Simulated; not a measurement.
Single-point calculation, with input and output: SiC

The run: single-point calculation of SiC (disordered cell, 16 atoms in the cell). Method and program: DFT PBE, scalar-relativistic, plane waves, PAW, no spin polarisation.

It belongs to a series of runs on one base structure; here: last frame at 4000 K on a finer mesh. Figures and captions count atoms from 1; the log counts them from 0 in places.

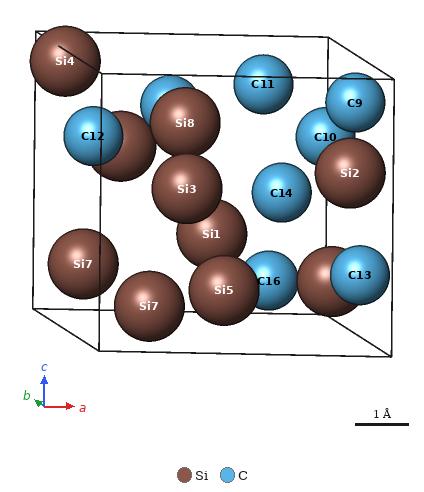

Figure 1. The structure (spheres-only view of the cell of the calculation, seen slightly off an axis; atoms are numbered from 1 in the order of the input). An atom can appear more than once, as a periodic image.

**Key numbers**

```csv
quantity,value
outcome,converged
electrons treated,64
free energy,−7072.0929 eV
Fermi energy,9.230 eV
gap on the k-point mesh,none (metallic)
pressure,18.77 GPa
largest force (length of the vector),5.854 eV/Å
hardware,"2 threads of Intel Xeon @ 2.50GHz (Skylake/Cascade Lake), 189 GiB of memory available, shared host"
wall time,43 s (CPU time 84 s)
peak memory,0.59 GiB
```

**Input file**
```yaml
crystal:
  lattice:
    - [5.818871, 0.123316, -0.163413]
    - [0.123316, 5.846649, -0.128639]
    - [-0.163413, -0.128639, 5.418129]
  atoms:
    - { symbol: Si, position: [0.5752992059, 0.8516117208, 0.3043834249] }
    - { symbol: Si, position: [0.8687069948, 0.070972157, 0.649036415] }
    - { symbol: Si, position: [0.3043551386, 0.0399899153, 0.5859641026] }
    - { symbol: Si, position: [0.0414360861, 0.7329201013, 0.9337133439] }
    - { symbol: Si, position: [0.5178975766, 0.4060523484, 0.1677562308] }
    - { symbol: Si, position: [0.890658569, 0.4270808671, 0.2041478244] }
    - { symbol: Si, position: [0.1797191191, 0.0396009062, 0.1593435989] }
    - { symbol: Si, position: [0.3950547624, 0.476602094, 0.7590329998] }
    - { symbol: C, position: [0.9330494612, 0.2878845366, 0.8715696581] }
    - { symbol: C, position: [0.8737402253, 0.4682538534, 0.718477953] }
    - { symbol: C, position: [0.7459170596, 0.8481763595, 0.8476725539] }
    - { symbol: C, position: [0.0950420652, 0.5345949568, 0.6951995952] }
    - { symbol: C, position: [0.9061452751, 0.0738127649, 0.2812680155] }
    - { symbol: C, position: [0.7379864781, 0.5219247298, 0.5072332931] }
    - { symbol: C, position: [0.414613865, 0.7891435764, 0.7743472753] }
    - { symbol: C, position: [0.7883157451, 0.9243499427, 0.129798019] }
basis:
  ecutwfc: 420
kpoints:
  mp_grid: { grid: [4, 4, 4] }
hamiltonian:
  xc: pbe
scf:
  occupations: { method: fermi_dirac, width: 0.3447 }
output:
  forces: true
  stress: true
  eigenvalues: true
  populations: true
  write_density: true
  write_potential: true
  elf: true
  volumetric_format: npy
```

Run as:
```bash
dft run input.yaml --threads 2 --pin off --max-ram 5120MiB --backend cpu --events-out ev --progress --plain --runs-dir out
```

**What the program printed**
```
band count auto-derived: 53 (N_el = 64.0; filled up to band 32; 48 by the electrons, moments and atoms)
Engine: dft, x86_64-unknown-linux-gnu
Pseudopotentials: kind: paw
Pseudopotential: Si, paw, valence charge 4, recommended cutoff 420 eV (normal), Si.paw
Pseudopotential: C, paw, valence charge 4, recommended cutoff 420 eV (normal), C.paw
Functional definition: PBE
  parameter kappa = 0.804
  parameter beta = 0.06672455060314922
  exchange = pbe_x(kappa = kappa, mu = beta*pi^2/3)
  correlation = pbe_c(beta = beta)
Crystal: 16 atoms, lattice volume = 184.000 Å³
Basis set: ecut = 420 eV, 3595 PW (Γ), exchange–correlation on 80×80×80 points (8 copies of the dense FFT grid, shifted against one another)
Bands: 53, of which v1, the nominal top of the filled ones, is band 32 counted from 1 (31 counted from 0)
Symmetry: 1 space group operations
Space group: P1 (ITA 1), of the structure as read, at distance tolerance 5.7e-5 Å
k-points: 36 of 64 (time reversal used)
Non-local potential: Si, projectors of the file, l = 0: 2, l = 1: 2, l = 2: 2
Non-local potential: C, projectors of the file, l = 0: 2, l = 1: 2, l = 2: 1
PAW form: soft (Blöchl's): semilocal exchange-correlation on the pseudo side does not see the compensation charge
PAW one-centre angular grid: Si, 110 points (default); XC on 64 Gauss nodes
PAW one-centre angular grid: C, 110 points (default); XC on 64 Gauss nodes
Initial density: superposition of atomic densities (neutral atoms: chi_scale 0, normalization atom), corrected by the library's trained network
Initial wavefunctions: pseudopotential atomic-orbital guess
Functional: x = pbe(κ = 0.804, μ = 0.2195149727645171), c = pbe(β = 0.06672455060314922)
SCF iter   1: F=—  HF=-7072.165468 eV  |F-HF|=—  |Δ(HF+E_count)|=         —  Δρ=1.11e-2  dr2=5.24e-1  ethr=1.77e-3  ⟨swp⟩=7.9  Hψ=9419  notcnv=0
preconditioner: auto → Kerker (q_TF=auto, 2.288 Å⁻¹)  [metal: Δε(μ)=0.011 eV  Ē_g=11.003 eV  σ=0.345 eV  W_gap=0.01  n_scr=30 (ndim 8)  ℏωp=21.9 eV  f_vac=0.000  D(μ)=5.22/eV (n_scr^D=30)]
SCF iter   2: F=—  HF=-7072.119553 eV  |F-HF|=—  |Δ(HF+E_count)|=   4.59e-2  Δρ=6.13e-3  dr2=1.88e-1  ethr=8.18e-4  ⟨swp⟩=1.0  Hψ=2196  notcnv=0
SCF iter   3: F=—  HF=-7072.093014 eV  |F-HF|=—  |Δ(HF+E_count)|=   2.65e-2  Δρ=1.08e-3  dr2=2.65e-3  ethr=2.93e-4  ⟨swp⟩=1.0  Hψ=1908  notcnv=0
SCF iter   4: F=—  HF=-7072.092853 eV  |F-HF|=—  |Δ(HF+E_count)|=   1.61e-4  Δρ=2.67e-4  dr2=2.08e-4  ethr=4.14e-6  ⟨swp⟩=2.9  Hψ=3825  notcnv=0
SCF iter   5: F=—  HF=-7072.092844 eV  |F-HF|=—  |Δ(HF+E_count)|=   9.43e-6  Δρ=7.75e-5  dr2=2.07e-5  ethr=3.25e-7  ⟨swp⟩=2.0  Hψ=3116  notcnv=0
SCF iter   6: F=—  HF=-7072.092866 eV  |F-HF|=—  |Δ(HF+E_count)|=   2.26e-5  Δρ=2.58e-5  dr2=2.47e-6  ethr=3.23e-8  ⟨swp⟩=2.3  Hψ=2987  notcnv=0
SCF iter   7: F=—  HF=-7072.092867 eV  |F-HF|=—  |Δ(HF+E_count)|=   9.28e-7  Δρ=7.33e-6  dr2=2.18e-7  ethr=3.85e-9  ⟨swp⟩=2.5  Hψ=3157  notcnv=0
SCF iter   8: F=-7072.092867 eV  HF=-7072.092867 eV  |F-HF|=4.53e-10  |Δ(HF+E_count)|=   9.28e-8  Δρ=2.18e-6  dr2=1.68e-8  ethr=1.56e-10  ⟨swp⟩=13.1  Hψ=13845  notcnv=0
SCF 1 converged in 8 iterations: F = -7072.092867 eV  dr2 = 1.68e-8
  greatest PAW one-centre occupation: 0.709 electrons in one spin orbital (limit 2), on the C atom at site 11 (counted from 0), in its partial waves of l = 0
SCF converged after 8 iterations
Free energy (F): -7072.092867 eV
Harris-Foulkes:  -7072.092867 eV  (|F-HF|=4.53e-10)
Internal energy: -7070.037554 eV  (E = F + TS)
E sigma→0 (E₀):  -7071.065211 eV
Entropy (-TS):   -2.055313 eV (-128.457 meV/atom)
Fermi energy:    9.230000 eV
--- Per-component energies (eV) ---
  E_band       = 140.809872
  E_kinetic    = 1067.186653
  E_local      = -1420.781444  (includes V_loc(G=0)·N_el)
  E_nonlocal   = 430.537923
  E_hartree    = 497.860212
  E_xc         = -835.596874
  E_vxc        = -863.017146  (∫ρ·V_xc dr)
  E_paw        = -4892.455975  (= ΣΔE_a)
  E_vpaw       = -68.838126  (= ΣTr[D̂ρ^β])
  E_aug_tail   = 0.000108  (compensation charges beyond the density's cutoff)
  E_ewald      = -1916.788158
  E_smearing   = -2.055313  (= −TS)
  E_closure    = 0.000000  (closes the sum)
  Σ components = -7072.092867   (vs F -7072.092867, Δ=0.00e0)
--- Forces (eV/Å), atoms counted from 1 ---
  atom   1  Si    -3.71506306    -3.44975186     2.92668621
  atom   2  Si    -0.48036983    -2.82160977    -1.80556110
  atom   3  Si     1.38032007    -0.55909266     1.46939100
  atom   4  Si     0.87329989     0.99494256     2.07247853
  atom   5  Si    -2.81555434     0.04139079     0.90612828
  atom   6  Si     1.77533950    -0.49349097     0.17251910
  atom   7  Si     4.20720616     1.02953338    -1.01829692
  atom   8  Si     0.64775297    -0.53227790    -1.35989306
  atom   9  C     -0.56093095     0.64633467     1.51808410
  atom  10  C     -0.80063628     0.12773784    -2.30424354
  atom  11  C     -2.11489007     2.02888639     1.69407830
  atom  12  C      2.73569039    -1.00730650    -1.34924795
  atom  13  C     -0.82839771     2.60969652     3.42610152
  atom  14  C     -2.42135259     0.06380043    -1.96039395
  atom  15  C      3.38019055     1.62236114     0.07934893
  atom  16  C     -1.26262161    -0.30118294    -4.46720119
  max |Σ_I F_I| component: 2.89e-5 eV/Å
--- Stress (GPa, compression-positive) ---
       25.181167       0.841466      -2.869383
        0.841467      15.527214       5.458760
       -2.869383       5.458759      15.601159
  P = ⅓ Tr σ = 18.7698 GPa (187.698 kbar)
--- Band table (eV; the first three rows and the last of 36) ---
  k-point 0: bands = ["-9.8000", "-8.0633", "-5.0273", "-4.5099", "-4.0030", "-3.5623", "-2.0782", "-1.7107", "-0.5290", "-0.2963", "0.2911", "0.8765", "1.3102", "1.7284", "2.3842", "2.6934", "2.8469", "3.4226", "4.1603", "4.4875", "5.1844", "5.6993", "6.1024", "6.2428", "6.5023", "6.5716", "6.9495", "7.2425", "7.7960", "8.2571", "8.8335", "9.1915", "9.5350", "10.3884", "10.4639", "10.8464", "10.9318", "11.4263", "11.5000", "12.5134", "12.6487", "13.1324", "13.3372", "13.7058", "14.1205", "14.7331", "14.9990", "15.3512", "15.8296", "16.1314", "16.4014", "16.7138", "16.7705"]
  k-point 1: bands = ["-9.7382", "-8.0948", "-5.1094", "-4.5952", "-4.2134", "-3.3443", "-2.1866", "-1.5136", "-0.7289", "-0.3201", "0.4271", "0.9243", "1.2874", "1.7829", "2.3264", "2.6767", "3.2462", "3.8002", "4.1489", "4.7468", "5.1229", "5.4535", "5.7754", "5.8312", "6.2265", "6.5485", "7.2877", "7.6309", "8.0306", "8.2442", "8.9480", "9.2249", "9.7988", "9.8838", "10.4015", "10.6345", "10.9364", "11.4022", "11.7436", "12.3245", "12.5888", "13.1471", "13.4524", "13.6136", "13.8752", "14.4158", "14.9407", "15.1931", "15.6578", "15.8833", "16.1234", "16.4791", "16.8197"]
  k-point 2: bands = ["-9.6700", "-8.1365", "-5.1984", "-4.6661", "-4.3360", "-3.0975", "-2.2377", "-1.8418", "-0.6595", "0.0011", "0.3876", "0.6916", "1.4625", "1.7860", "2.5883", "2.9809", "3.3944", "3.9036", "4.2115", "4.8555", "4.8748", "5.0636", "5.4062", "5.7851", "6.0039", "6.7345", "7.5781", "7.9054", "8.2786", "8.4928", "8.8517", "9.1961", "9.5811", "9.8729", "10.2091", "10.8721", "11.0397", "11.3532", "11.5300", "12.2637", "12.4891", "12.7105", "13.2702", "13.5941", "14.0526", "14.4681", "14.8774", "15.3034", "15.3137", "15.4160", "16.0074", "16.4105", "16.7100"]
  k-point 35: bands = ["-9.5567", "-8.0861", "-5.4993", "-5.0718", "-4.7001", "-2.7264", "-2.1581", "-1.5654", "-0.4149", "-0.3484", "0.7466", "1.2865", "1.9733", "2.0686", "2.4787", "2.8804", "3.4691", "3.9203", "4.0083", "4.7013", "4.9702", "5.0264", "5.6390", "5.8641", "6.0676", "6.6691", "6.9737", "7.4554", "8.0412", "8.1737", "8.4329", "8.9281", "9.2621", "9.5290", "10.3084", "10.4188", "10.8930", "11.3190", "11.5186", "11.9850", "12.0935", "12.5974", "13.4916", "13.9557", "14.2956", "14.4098", "14.8801", "15.2297", "15.5082", "16.0035", "16.1948", "16.3286", "16.6596"]
--- Löwdin populations: 16 sites ---
  site symbol       q [e]
     0     Si      3.3817
     1     Si      3.1961
     2     Si      3.7072
     3     Si      3.2455
     4     Si      3.8830
     5     Si      3.4478
     6     Si      3.5778
     7     Si      3.3822
     8      C      4.4963
     9      C      3.9702
    10      C      4.4164
    11      C      4.5067
    12      C      4.5261
    13      C      4.4623
    14      C      4.5595
    15      C      4.3261
  spilling = 0.014300 (of n_electrons = 64.000000)
```

**File populations.tsv**
```
# site	symbol	l	j	q
# orbitals = lowdin
# n_electrons = 64.000000
# spilling = 0.014300
0	Si	0_3S	-	1.191411
0	Si	1_3P	-	2.190291
1	Si	0_3S	-	1.003435
1	Si	1_3P	-	2.192622
2	Si	0_3S	-	1.309894
2	Si	1_3P	-	2.397303
3	Si	0_3S	-	1.022548
3	Si	1_3P	-	2.222916
4	Si	0_3S	-	1.369102
4	Si	1_3P	-	2.513902
5	Si	0_3S	-	1.154816
5	Si	1_3P	-	2.292938
6	Si	0_3S	-	1.221466
6	Si	1_3P	-	2.356331
7	Si	0_3S	-	1.123795
7	Si	1_3P	-	2.258455
8	C	0_2S	-	1.201026
8	C	1_2P	-	3.295226
9	C	0_2S	-	0.907117
9	C	1_2P	-	3.063049
10	C	0_2S	-	1.246523
10	C	1_2P	-	3.169852
11	C	0_2S	-	1.156297
11	C	1_2P	-	3.350437
12	C	0_2S	-	1.129289
12	C	1_2P	-	3.396829
13	C	0_2S	-	1.243960
13	C	1_2P	-	3.218350
14	C	0_2S	-	1.359282
14	C	1_2P	-	3.200240
15	C	0_2S	-	1.016328
15	C	1_2P	-	3.309779
```

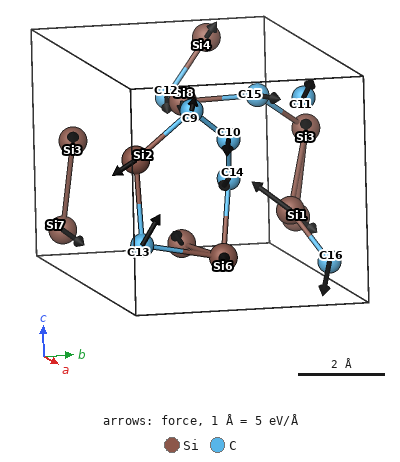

Figure 2. Forces on the atoms as black arrows (ball-and-stick view of the cell of the calculation, seen slightly off an axis; atoms are numbered from 1 in the order of the input). The largest act on Si1 (5.85 eV/Å); C16 (4.65 eV/Å); Si7 (4.45 eV/Å); C13 (4.39 eV/Å), among others. The geometry is not a stationary point of this energy.

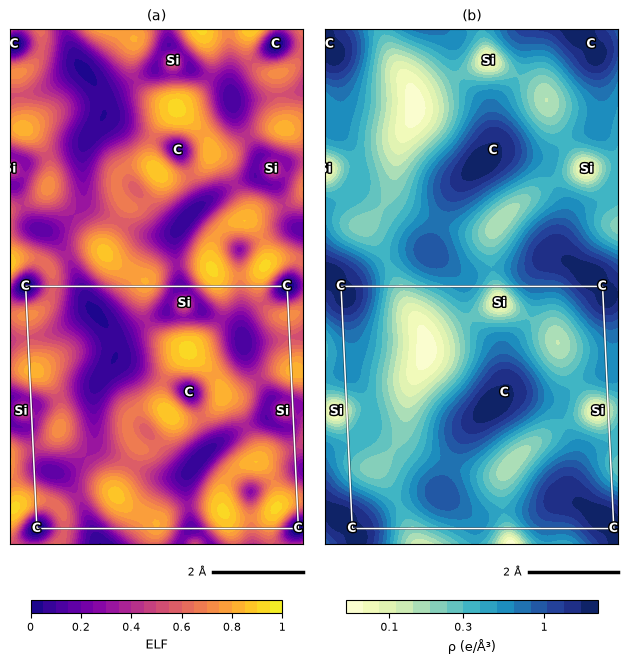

Figure 3. (a) electron localisation function; (b) valence pseudo-density on the (100) plane of the calculation cell. Away from the nuclei the density in this plane falls to 0.06 e/Å³ at its lowest. In a PAW calculation such maps are meaningful between the atoms, not at the nuclei.

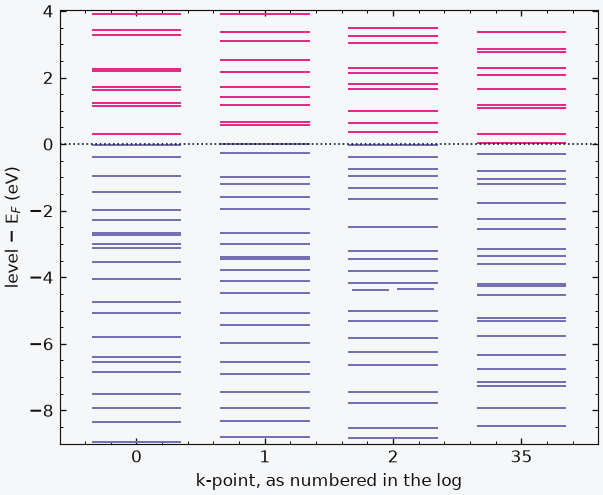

Figure 4. Kohn–Sham levels near the Fermi level (dotted) at the few k-points that the log prints; levels within 0.02 eV of each other stand side by side. The system is metallic on the full mesh.
